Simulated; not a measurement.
HfHOF$_{3}$: molecular dynamics (part 1 of 2)

System: HfHOF$_{3}$.
Method: RKS B3LYP-D4/def2-SVP.

One setting was made poor on purpose. It belongs to a series of runs on one base structure; here: dynamics from the last frame of an earlier run. Figures and captions count atoms from 1; the log counts them from 0 in places.

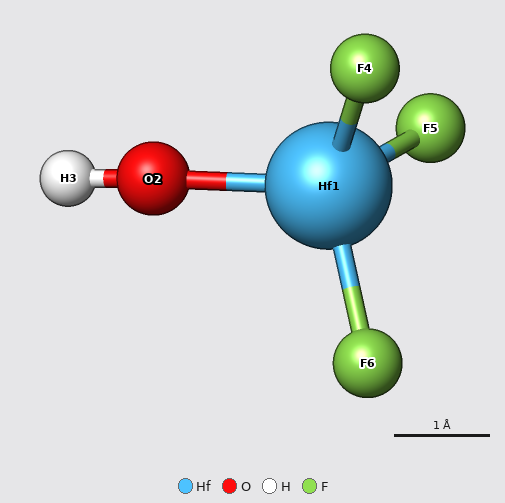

*The input geometry (ball-and-stick view, seen at a tilt; atoms are numbered from 1 in the order of the input). Sticks mark near contacts.*

Bond lengths as drawn: F–Hf 1.90 to 1.96 Å, Hf–O 1.89 Å and H–O 0.96 Å.

**Input file**
```yaml
crystal:
  periodic: [false, false, false]
  atoms:
    - { symbol: Hf, position_ang: [-0.073607, -0.064398, 0.006065] }
    - { symbol: O, position_ang: [-0.301363, -0.210731, 1.877627] }
    - { symbol: H, position_ang: [-0.555557, -0.227697, 2.807001] }
    - { symbol: F, position_ang: [1.764339, 0.251236, -0.378111] }
    - { symbol: F, position_ang: [-1.013793, 1.50357, -0.688332] }
    - { symbol: F, position_ang: [-0.873324, -1.656482, -0.769622] }
basis:
  gaussian: { orbitals: def2-SVP }
hamiltonian:
  xc: b3lyp
  dispersion: d4
md:
  timestep: 4.0
  n_steps: 40
  ensemble: nvt_langevin
  temperature: 400.0
  initial_velocities: maxwell_boltzmann
  seed: 724921
  friction: 0.005
```

Run as:
```bash
dft run input.yaml --threads 1 --pin off --max-ram 2048MiB --backend cpu --events-out ev --progress --plain --runs-dir out
```

**What the program printed**
```
Engine: dft, x86_64-unknown-linux-gnu
Functional definition: B3LYP
  parameter a0 = 0.2
  parameter ax = 0.72
  parameter ac = 0.81
  exchange = (1 - a0 - ax)*slater_x + ax*b88_x + a0*exact_x
  correlation = (1 - ac)*vwn_rpa_c + ac*lyp_c
945 factors; integrals over basis functions are off by at most 3.4e-4 eV
mean field evaluation 1: about -11510.7475 eV, gradient 8.2e1 eV
mean field evaluation 2: about -11457.2006 eV, gradient 1.9e2 eV
mean field evaluation 4: about -11521.7265 eV, gradient 7.7e0 eV
mean field evaluation 8: about -11521.8636 eV, gradient 3.4e-1 eV
mean field evaluation 16: about -11521.8638 eV, gradient 1.8e-5 eV
mean field -11521.86378861 eV, -423.4206844316 hartree, gradient 1.8e-5 eV, S^2 0.000000; 0 other end points of the search recorded, 0 dependent functions left out
the calculation of the forces begins
reference -11521.86408954 eV, -423.4206954905 hartree; 24, 24 occupied and 69, 69 virtual orbitals, 945 factors
md step     0: t =     0.00 fs  T =   333.3 K  F+E_penalty+E_count = -11522.00705987 eV  E_kin = 0.258520 eV  (27 SCF iters)
these checks for a lower state are left out or cut short: starts, cluster_reference, orbital_swaps, neighbouring_geometries, increment
945 factors; integrals over basis functions are off by at most 3.5e-4 eV
mean field -11521.79691245 eV, -423.4182267782 hartree, gradient 2.2e-5 eV, S^2 0.000000; 0 other end points of the search recorded, 0 dependent functions left out
[... from here on the field's lines of each further geometry are left out, up to the last ...]
md step     1: t =     4.00 fs  T =   387.6 K  F+E_penalty+E_count = -11521.94099927 eV  E_kin = 0.300637 eV  (28 SCF iters, 9 dispersion substeps)
md step     2: t =     8.00 fs  T = 84954.9 K  F+E_penalty+E_count = -11515.46302093 eV  E_kin = 65.887608 eV  (33 SCF iters, 9 dispersion substeps)
md step     3: t =    12.00 fs  T = 342891.3 K  F+E_penalty+E_count = -11506.81989928 eV  E_kin = 265.932805 eV  (61 SCF iters, 75 dispersion substeps)
md step     4: t =    16.00 fs  T = 328244.8 K  F+E_penalty+E_count = -11504.91274516 eV  E_kin = 254.573533 eV  (50 SCF iters, 135 dispersion substeps)
md step     5: t =    20.00 fs  T = 326748.5 K  F+E_penalty+E_count = -11512.88094922 eV  E_kin = 253.413076 eV  (81 SCF iters, 135 dispersion substeps)
md step     6: t =    24.00 fs  T = 312964.0 K  F+E_penalty+E_count = -11511.69237881 eV  E_kin = 242.722390 eV  (55 SCF iters, 135 dispersion substeps)
md step     7: t =    28.00 fs  T = 299936.7 K  F+E_penalty+E_count = -11509.85066461 eV  E_kin = 232.618941 eV  (70 SCF iters, 135 dispersion substeps)
md step     8: t =    32.00 fs  T = 287397.6 K  F+E_penalty+E_count = -11508.60550126 eV  E_kin = 222.894061 eV  (93 SCF iters, 135 dispersion substeps)
md step     9: t =    36.00 fs  T = 275914.9 K  F+E_penalty+E_count = -11507.90462656 eV  E_kin = 213.988570 eV  (1044 SCF iters, 135 dispersion substeps)
md step    10: t =    40.00 fs  T = 264924.6 K  F+E_penalty+E_count = -11507.58510290 eV  E_kin = 205.464943 eV  (125 SCF iters, 135 dispersion substeps)
md step    11: t =    44.00 fs  T = 254421.2 K  F+E_penalty+E_count = -11507.41663208 eV  E_kin = 197.318877 eV  (156 SCF iters, 135 dispersion substeps)
md step    12: t =    48.00 fs  T = 243209.5 K  F+E_penalty+E_count = -11507.30350452 eV  E_kin = 188.623574 eV  (166 SCF iters, 135 dispersion substeps)
md step    13: t =    52.00 fs  T = 234206.6 K  F+E_penalty+E_count = -11507.21509545 eV  E_kin = 181.641277 eV  (172 SCF iters, 135 dispersion substeps)
md step    14: t =    56.00 fs  T = 225501.6 K  F+E_penalty+E_count = -11507.14441083 eV  E_kin = 174.890018 eV  (220 SCF iters, 135 dispersion substeps)
md step    15: t =    60.00 fs  T = 216800.8 K  F+E_penalty+E_count = -11507.07809780 eV  E_kin = 168.141993 eV  (272 SCF iters, 135 dispersion substeps)
md step    16: t =    64.00 fs  T = 207396.8 K  F+E_penalty+E_count = -11507.03837204 eV  E_kin = 160.848692 eV  (210 SCF iters, 135 dispersion substeps)
md step    17: t =    68.00 fs  T = 200839.2 K  F+E_penalty+E_count = -11507.06351828 eV  E_kin = 155.762876 eV  (215 SCF iters, 135 dispersion substeps)
md step    18: t =    72.00 fs  T = 193632.2 K  F+E_penalty+E_count = -11507.08511052 eV  E_kin = 150.173373 eV  (195 SCF iters, 135 dispersion substeps)
md step    19: t =    76.00 fs  T = 185599.8 K  F+E_penalty+E_count = -11507.05121749 eV  E_kin = 143.943777 eV  (188 SCF iters, 135 dispersion substeps)
md step    20: t =    80.00 fs  T = 178159.2 K  F+E_penalty+E_count = -11506.99709704 eV  E_kin = 138.173116 eV  (215 SCF iters, 135 dispersion substeps)
md step    21: t =    84.00 fs  T = 170447.2 K  F+E_penalty+E_count = -11506.96334114 eV  E_kin = 132.192044 eV  (188 SCF iters, 135 dispersion substeps)
md step    22: t =    88.00 fs  T = 163363.5 K  F+E_penalty+E_count = -11506.96681695 eV  E_kin = 126.698225 eV  (250 SCF iters, 135 dispersion substeps)
md step    23: t =    92.00 fs  T = 157197.4 K  F+E_penalty+E_count = -11506.98962594 eV  E_kin = 121.915977 eV  (191 SCF iters, 135 dispersion substeps)
md step    24: t =    96.00 fs  T = 151337.8 K  F+E_penalty+E_count = -11507.00589523 eV  E_kin = 117.371531 eV  (288 SCF iters, 135 dispersion substeps)
md step    25: t =   100.00 fs  T = 144143.5 K  F+E_penalty+E_count = -11507.01125715 eV  E_kin = 111.791919 eV  (338 SCF iters, 135 dispersion substeps)
md step    26: t =   104.00 fs  T = 138262.9 K  F+E_penalty+E_count = -11507.00365774 eV  E_kin = 107.231176 eV  (296 SCF iters, 135 dispersion substeps)
md step    27: t =   108.00 fs  T = 132657.5 K  F+E_penalty+E_count = -11506.97968550 eV  E_kin = 102.883829 eV  (253 SCF iters, 135 dispersion substeps)
md step    28: t =   112.00 fs  T = 127313.2 K  F+E_penalty+E_count = -11506.94827375 eV  E_kin = 98.739051 eV  (242 SCF iters, 135 dispersion substeps)
md step    29: t =   116.00 fs  T = 122536.6 K  F+E_penalty+E_count = -11506.93361314 eV  E_kin = 95.034465 eV  (247 SCF iters, 135 dispersion substeps)
md step    30: t =   120.00 fs  T = 118296.7 K  F+E_penalty+E_count = -11506.94157603 eV  E_kin = 91.746215 eV  (236 SCF iters, 135 dispersion substeps)
md step    31: t =   124.00 fs  T = 112815.2 K  F+E_penalty+E_count = -11506.94533284 eV  E_kin = 87.494926 eV  (239 SCF iters, 135 dispersion substeps)
md step    32: t =   128.00 fs  T = 108108.6 K  F+E_penalty+E_count = -11506.92027919 eV  E_kin = 83.844728 eV  (244 SCF iters, 135 dispersion substeps)
md step    33: t =   132.00 fs  T = 103110.8 K  F+E_penalty+E_count = -11506.87779404 eV  E_kin = 79.968596 eV  (251 SCF iters, 121 dispersion substeps)
md step    34: t =   136.00 fs  T = 98603.5 K  F+E_penalty+E_count = -11506.84803046 eV  E_kin = 76.472899 eV  (223 SCF iters, 121 dispersion substeps)
md step    35: t =   140.00 fs  T = 95741.0 K  F+E_penalty+E_count = -11506.85430560 eV  E_kin = 74.252893 eV  (281 SCF iters, 121 dispersion substeps)
md step    36: t =   144.00 fs  T = 92707.5 K  F+E_penalty+E_count = -11506.88619582 eV  E_kin = 71.900249 eV  (277 SCF iters, 121 dispersion substeps)
md step    37: t =   148.00 fs  T = 89221.9 K  F+E_penalty+E_count = -11506.91230749 eV  E_kin = 69.196942 eV  (269 SCF iters, 121 dispersion substeps)
md step    38: t =   152.00 fs  T = 85667.2 K  F+E_penalty+E_count = -11506.90963880 eV  E_kin = 66.440035 eV  (273 SCF iters, 121 dispersion substeps)
md step    39: t =   156.00 fs  T = 82508.5 K  F+E_penalty+E_count = -11506.87318232 eV  E_kin = 63.990283 eV  (259 SCF iters, 121 dispersion substeps)
the calculation of the forces begins
reference -11506.73907629 eV, -422.8648615057 hartree; 24, 24 occupied and 69, 69 virtual orbitals, 935 factors
935 factors; integrals over basis functions are off by at most 3.4e-4 eV
mean field evaluation 1216: about -11506.7378 eV, gradient 1.3e-2 eV
mean field evaluation 1248: about -11506.7386 eV, gradient 1.7e-3 eV
mean field evaluation 1280: about -11506.7384 eV, gradient 1.2e-3 eV
mean field -11506.73861345 eV, -422.8648444969 hartree, gradient 2.0e-10 eV, S^2 0.000000; 6 other end points of the search recorded, 0 dependent functions left out
the calculation of the forces begins
reference -11506.73907629 eV, -422.8648615057 hartree; 24, 24 occupied and 69, 69 virtual orbitals, 935 factors
md step    40: t =   160.00 fs  T = 80681.2 K  F+E_penalty+E_count = -11506.83486038 eV  E_kin = 62.573084 eV  (445 SCF iters, 121 dispersion substeps)
```

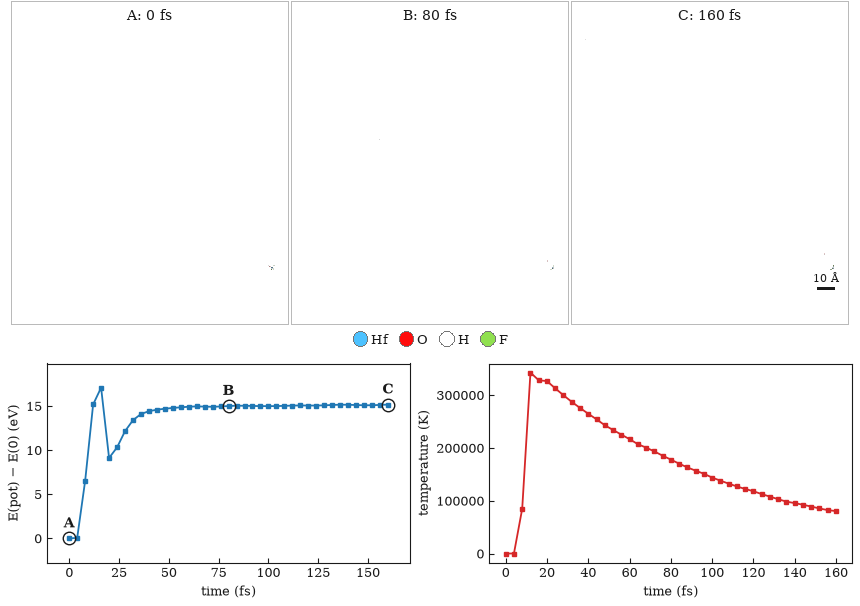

*Frames of the molecular dynamics (ball-and-stick, seen at a tilt) above the curves, on which the letters mark them.*

The trajectory kept here has 41 frames over 160 fs. The temperature starts at 333 K, ranges from 333 to 342891 K and averages 121566 K over the second half. The potential energy ends 15.172 eV above its first value. After an unweighted best fit of the last frame on the first, the root-mean-square displacement is 90.26 Å, and H3 has moved furthest (201.61 Å).

```
Total energy: -11506.83532322 eV, -422.8683985150 hartree
Atom 0 at    -0.026966     0.280586    -1.547911 Å, force     2.805425    -1.433485     1.331509 eV/Å
Atom 1 at    -1.536299    -9.199259     6.215196 Å, force     0.000384     0.003146    -0.002742 eV/Å
Atom 2 at   -30.933301    64.914290   233.809563 Å, force     0.000004    -0.000005    -0.000024 eV/Å
Atom 3 at     1.308776     0.121779    -0.134510 Å, force    -0.844548     0.166994    -1.199366 eV/Å
Atom 4 at    -1.145973     1.672328    -1.147290 Å, force    -1.576727     1.755381     0.254161 eV/Å
Atom 5 at    -0.694751    -1.400453    -2.057663 Å, force    -0.384538    -0.492031    -0.383539 eV/Å
Dipole moment:     2.627246    -3.214202   -19.556472 e Å
```

**Trajectory as extended XYZ (Å, eV, eV/Å), 31 of the 41 frames kept, from step=0 to step=40**
```
6
Properties=species:S:1:pos:R:3:forces:R:3 step=0 time_fs=0.0 energy=-11522.00706 temperature=333.3
Hf   -0.0736   -0.0644    0.0061   -1.2127   0.4673  -0.9909
O    -0.3014   -0.2107    1.8776   -0.1748   0.0272   0.9206
H    -0.5556   -0.2277    2.8070    0.1168  -0.0025  -0.2524
F     1.7643    0.2512   -0.3781    0.5038  -0.1270  -0.1360
F    -1.0138    1.5036   -0.6883    0.3850  -0.7658   0.3735
F    -0.8733   -1.6565   -0.7696    0.3820   0.4009   0.0852
6
Properties=species:S:1:pos:R:3:forces:R:3 step=1 time_fs=4.0 energy=-11521.94100 temperature=387.6
Hf   -0.0763   -0.0626    0.0043   -0.5187   0.1152  -0.5707
O    -0.3164   -0.2270    1.8696   -0.6884   0.3360   3.3684
H    -0.5369   -0.1281    2.8567    0.5871  -0.2843  -2.5181
F     1.7691    0.2552   -0.3512    0.5289  -0.1144  -0.1662
F    -0.9940    1.4714   -0.6946   -0.0704   0.0053   0.0514
F    -0.8725   -1.6383   -0.7593    0.1615  -0.0578  -0.1648
6
Properties=species:S:1:pos:R:3:forces:R:3 step=3 time_fs=12.0 energy=-11506.81990 temperature=342891.3
Hf   -0.0827   -0.0590    0.0016    6.4885   7.4630 -35.5921
O    -0.2801   -0.4017    1.3669   -5.4061  -8.7067  37.8177
H    -1.5814    2.3059   11.0749    0.0018  -0.0032  -0.0133
F     1.7833    0.2655   -0.3036    1.6555   0.0855  -0.1016
F    -0.9661    1.4113   -0.7146   -1.9729   3.0310  -0.9803
F    -0.8704   -1.6039   -0.7463   -0.7668  -1.8695  -1.1305
6
Properties=species:S:1:pos:R:3:forces:R:3 step=4 time_fs=16.0 energy=-11504.91274 temperature=328244.8
Hf   -0.0808   -0.0516   -0.0306    8.0871  15.9172 -38.3026
O    -0.2788   -0.6477    1.2070   -6.1216 -17.8132  41.5246
H    -2.7077    4.6556   19.4688    0.0005  -0.0010  -0.0039
F     1.8049    0.2702   -0.2837    1.3271   0.0231  -0.0078
F    -0.9653    1.4058   -0.7365   -2.4710   3.7217  -1.1887
F    -0.8764   -1.6020   -0.7483   -0.8222  -1.8478  -2.0215
6
Properties=species:S:1:pos:R:3:forces:R:3 step=5 time_fs=20.0 energy=-11512.88095 temperature=326748.5
Hf   -0.0728   -0.0317   -0.0960    2.7660  -1.5098  -0.7275
O    -0.3362   -1.0623    1.4474   -0.4710  -0.3212   2.6826
H    -3.7915    6.9745   27.6993    0.0003  -0.0006  -0.0019
F     1.8361    0.2753   -0.2644   -0.1690  -0.0623  -0.0810
F    -0.9800    1.4309   -0.7672   -1.8429   2.5893  -0.6352
F    -0.8915   -1.6137   -0.7640   -0.2833  -0.6954  -1.2370
6
Properties=species:S:1:pos:R:3:forces:R:3 step=7 time_fs=28.0 energy=-11509.85066 temperature=299936.7
Hf   -0.0517   -0.0006   -0.2245   -0.2344  -3.4230   2.1490
O    -0.4525   -1.8453    1.9382    0.4884   2.4894  -1.9461
H    -5.8518   11.4984   43.6915    0.0001  -0.0002  -0.0007
F     1.8804    0.2892   -0.2205   -1.4612  -0.2343  -0.2100
F    -1.0354    1.5275   -0.8357    0.2839  -0.4039   0.3685
F    -0.9118   -1.6412   -0.8254    0.9232   1.5720  -0.3606
6
Properties=species:S:1:pos:R:3:forces:R:3 step=8 time_fs=32.0 energy=-11508.60550 temperature=287397.6
Hf   -0.0430    0.0095   -0.2849   -0.7572  -1.8861   0.9580
O    -0.4998   -2.1878    2.1419    0.3207   1.6851  -1.2818
H    -6.8304   13.6777   51.4811    0.0001  -0.0002  -0.0005
F     1.8815    0.2983   -0.2007   -1.4240  -0.2746  -0.2265
F    -1.0596    1.5684   -0.8638    0.8240  -1.1707   0.6070
F    -0.9123   -1.6386   -0.8637    1.0364   1.6465  -0.0562
6
Properties=species:S:1:pos:R:3:forces:R:3 step=9 time_fs=36.0 energy=-11507.90463 temperature=275914.9
Hf   -0.0352    0.0175   -0.3433   -1.1605  -0.3344   0.1892
O    -0.5440   -2.5096    2.3267    0.1900   0.9273  -0.6874
H    -7.7942   15.8058   59.1292    0.0001  -0.0001  -0.0004
F     1.8691    0.3015   -0.1789   -0.9931  -0.2526  -0.1940
F    -1.0777    1.5991   -0.8854    1.1151  -1.5554   0.6377
F    -0.9056   -1.6213   -0.8997    0.8484   1.2152   0.0549
```

Time and hardware: the B3LYP-D4/def2-SVP dynamics run behind this (6 atoms in its input) took 26 min of wall time on one thread of Intel Xeon Platinum 8259CL (Skylake/Cascade Lake), with a peak memory of 0.24 GiB. The host was shared with other jobs. The program was a development build.
